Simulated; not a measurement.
A series of calculations on SiH₆OClF

### Relaxation

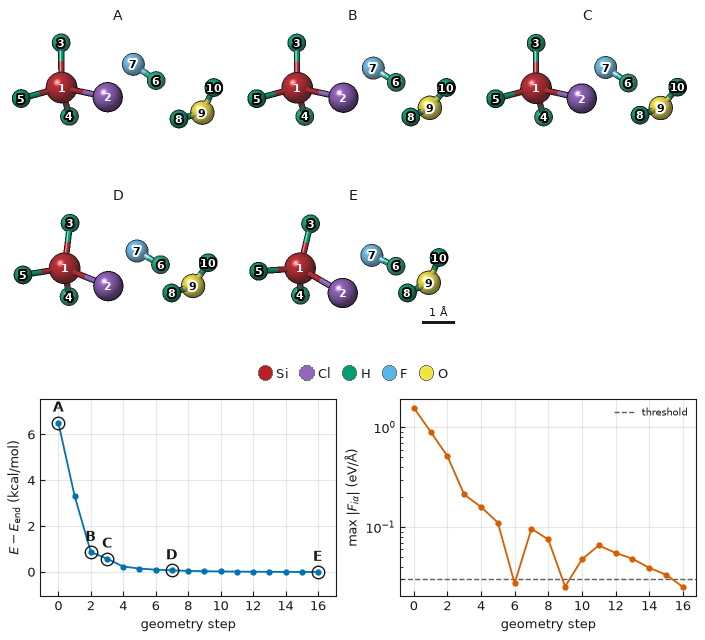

Frames of a relaxation of SiH$_{6}$OClF, marked on the history of the run. A ball-and-stick model, seen from a free direction.

The run was meant to prepare an end point of a later path (reaction) calculation, from a guessed geometry; whether the relaxed structure still is that end point isn't judged here.

Computed with RKS BLYP/def2-SVP. Set-up: no spin polarisation; force threshold 0.03 eV/Å; at most 50 steps.

What happens along the run?

The largest move after the best rigid fit is that of Cl2, 0.51 Å. Largest moves by element: Cl 0.51 Å, H 0.49 Å, O 0.43 Å, F 0.38 Å, Si 0.12 Å. Among the contacts that change: H6–F7 0.921 → 0.973 Å, H8–O9 0.977 → 0.987 Å, Si1–Cl2 2.127 → 2.136 Å. The energy falls by 6.52 kcal/mol in 16 geometry steps. Largest force component: 1.6 eV/Å at the start, 0.025 eV/Å at the end. The forces were under the threshold at step 6 (counted from 0), but the run went on from there. From step 0 to 2: O9 moves most (0.33 Å), energy −5.65 kcal/mol. From step 2 to 3: H8 moves most (0.19 Å), energy −0.29 kcal/mol. From step 3 to 7: Cl2 moves most (0.26 Å), energy −0.51 kcal/mol. From step 7 to 16: H10 moves most (0.23 Å), energy −0.07 kcal/mol.

### Relaxation

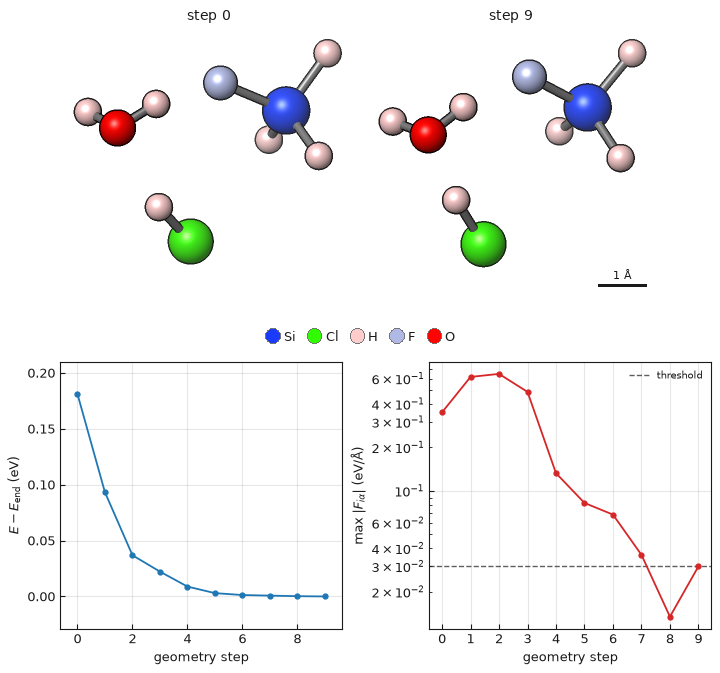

First and last geometry of a relaxation of SiH₆OClF, with the history of the run. A ball-and-stick model, seen at a tilt.

The run was meant to prepare an end point of a later path (reaction) calculation, from a guessed geometry; whether the relaxed structure still is that end point isn't judged here.

Computed with RKS BLYP/def2-SVP.

Input file:
```yaml
crystal:
  periodic: [false, false, false]
  atoms:
    - { symbol: Si, position_ang: [-1.715123, 0.092574, 0.637955] }
    - { symbol: Cl, position_ang: [0.740713, 2.157108, -0.588351] }
    - { symbol: H, position_ang: [-2.800921, -0.803224, 1.154137] }
    - { symbol: H, position_ang: [-1.120429, 0.868787, 1.764451] }
    - { symbol: H, position_ang: [-2.25263, 0.962656, -0.446314] }
    - { symbol: H, position_ang: [1.60177, -1.237929, -0.017243] }
    - { symbol: F, position_ang: [-0.552933, -0.929079, 0.010731] }
    - { symbol: H, position_ang: [1.534706, 1.101633, -0.578218] }
    - { symbol: O, position_ang: [2.404285, -0.982465, -0.511036] }
    - { symbol: H, position_ang: [2.160664, -1.230061, -1.426213] }
basis:
  gaussian: { orbitals: def2-SVP }
hamiltonian:
  xc: blyp
relax:
  f_tol: 0.03
  max_steps: 50
```

Command:
```bash
dft run input.yaml --threads 2 --pin off --max-ram 3072MiB --backend cpu --events-out ev --progress --plain --runs-dir out
```

Q: What do the curves and the structures tell?

A: It converged. The largest move after the best rigid fit is that of H6, 0.37 Å. By element the largest moves are H 0.37 Å, O 0.35 Å, Cl 0.34 Å, F 0.31 Å, Si 0.08 Å. Some distances before and after: Cl2–H8 1.321 → 1.351 Å, H6–O9 0.976 → 0.986 Å. Over 9 geometry steps the energy falls by 0.181 eV. Largest force component: 0.35 eV/Å at the start, 0.03 eV/Å at the end. The run took 12 s on 2 threads of Intel(R) Xeon(R) Platinum 8488C (Sapphire Rapids) (shared host), peak memory 0.16 GiB.

| step | E − E(0), eV | largest force component, eV/Å |
| --- | --- | --- |
| 0 | 0.0000 | 0.3506 |
| 1 | -0.0879 | 0.6168 |
| 2 | -0.1442 | 0.6474 |
| 3 | -0.1588 | 0.4858 |
| 4 | -0.1722 | 0.1327 |
| 5 | -0.1780 | 0.0825 |
| 6 | -0.1797 | 0.0685 |
| 7 | -0.1803 | 0.0361 |
| 8 | -0.1808 | 0.0134 |
| 9 | -0.1810 | 0.0300 |

### Path

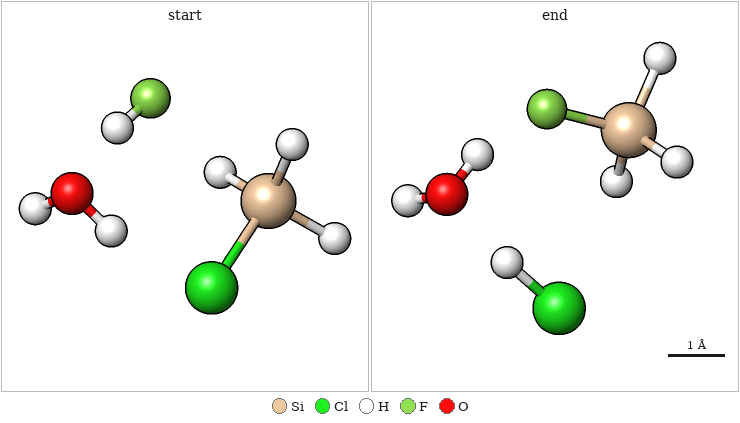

The two relaxed end points of a path for SiH6OClF. The picture is a ball-and-stick view, seen at a tilt.

Computed with an electronic-structure code, RKS BLYP/def2-SVP.

Set-up: 9 movable images; climbing image; force threshold 0.05 eV/Å; iteration limit 60.

Start:
```xyz
10

Si   -1.5672    0.7562    0.4499
Cl   -0.0585    1.7034   -0.7279
H    -2.0144   -0.4814   -0.2444
H    -1.0440    0.5453    1.8261
H    -2.6840    1.7547    0.4727
H     1.0897   -1.3076    0.3060
F     0.2699   -1.5560    0.7673
H     1.7619    0.2420   -0.6907
O     2.2056   -0.6378   -0.6359
H     2.0412   -1.0189   -1.5231
```

End:
```xyz
10

Si   -1.6815    0.0627    0.6852
Cl    1.1741    2.0689   -0.4623
H    -2.8527   -0.7194    1.1918
H    -1.0956    0.8906    1.7772
H    -2.0734    0.8611   -0.5116
H     1.2465   -1.1101   -0.2252
F    -0.5552   -1.0758    0.2172
H     1.7220    0.8347   -0.5133
O     2.1077   -0.8108   -0.6016
H     2.0081   -1.0018   -1.5575
```

> Predict the minimum-energy path and its barrier.

The highest point, image 5, lies 63.6 kJ/mol above the start and 97.0 kJ/mol above the end; the end is at −33.4 kJ/mol relative to the start. Breaking: H6–F7 (0.97 → 1.27 at the top → 1.86 Å), H8–O9 (0.99 → 1.07 at the top → 1.69 Å), Si1–Cl2 (2.14 → 2.45 at the top → 3.67 Å). Forming: Cl2–H8 (2.33 → 1.84 at the top → 1.35 Å), H6–O9 (1.61 → 1.13 at the top → 0.99 Å), Si1–F7 (2.97 → 1.87 at the top → 1.67 Å). The band converged in 15 iterations. The largest component of the band force went from 5.3 to 0.048 eV/Å. The climbing image converged on the top of the path. Its vibrational analysis gives one imaginary mode (330i cm⁻¹), as a transition state must have.

Energies of the converged images:

```csv
image,path (Å),E (kJ/mol)
0,0.00,0.0
1,0.41,0.1
2,0.83,3.4
3,1.24,18.7
4,1.66,45.2
5,2.07,63.6
6,2.58,35.5
7,3.08,-10.7
8,3.59,-29.3
9,4.09,-32.7
10,4.60,-33.4
```

The geometry at the top of the path:

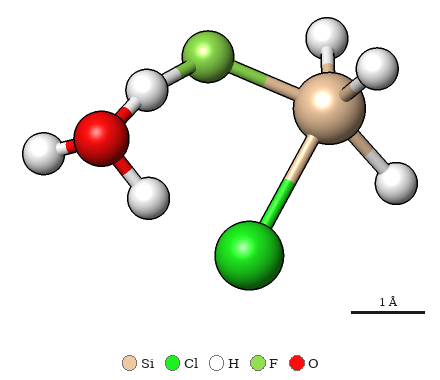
